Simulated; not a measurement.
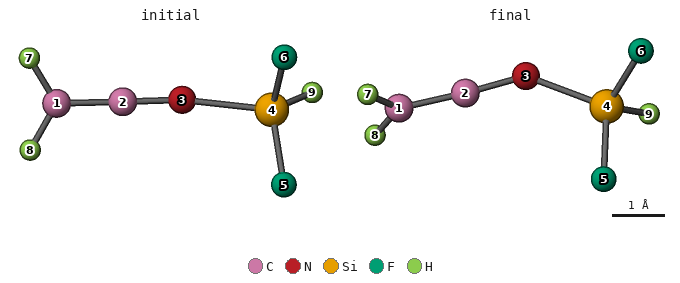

The structure of C₂H₃F₂NSi (coarse preliminary run) before (left) and after (right) a relaxation, at one scale.

A ball-and-stick model, seen at a tilt.

The start comes from a force field.

All numbers below come from RKS PBE-D4/def2-SVP. Settings: force threshold 0.03 eV/Å; at most 200 steps.

What changed between the two?

Answer. After 14 accepted moves (16 points after the start) the energy has fallen by 13.7 kcal/mol. The largest force component goes from 5.6 to 0.015 eV/Å. The line search rejected the trial steps at points 5, 9 of the run, counted from 0. H7 moves most after the best rigid fit: 0.90 Å. By element the largest moves are H 0.90 Å, F 0.52 Å, N 0.47 Å, C 0.18 Å, Si 0.12 Å. Some distances before and after: Si4–H9 1.405 → 1.483 Å, C2–N3 1.159 → 1.227 Å, Si4–F5 1.558 → 1.625 Å, N3–Si4 1.795 → 1.729 Å. Among the angles between lasting bonds that change: C2–N3–Si4 163.4° → 140.4°, N3–Si4–F5 108.3° → 112.4°, N3–Si4–F6 103.8° → 107.0°.

Run time: a run of the calculation behind this (9 atoms in its input) took 20 s on 4 threads of Arm Neoverse V1. Command: `dft run in.yaml --threads 4 --pin off --events-out ev --progress --plain --max-ram 10444MiB`. The host was shared, so the time is rough. The program was a development build.
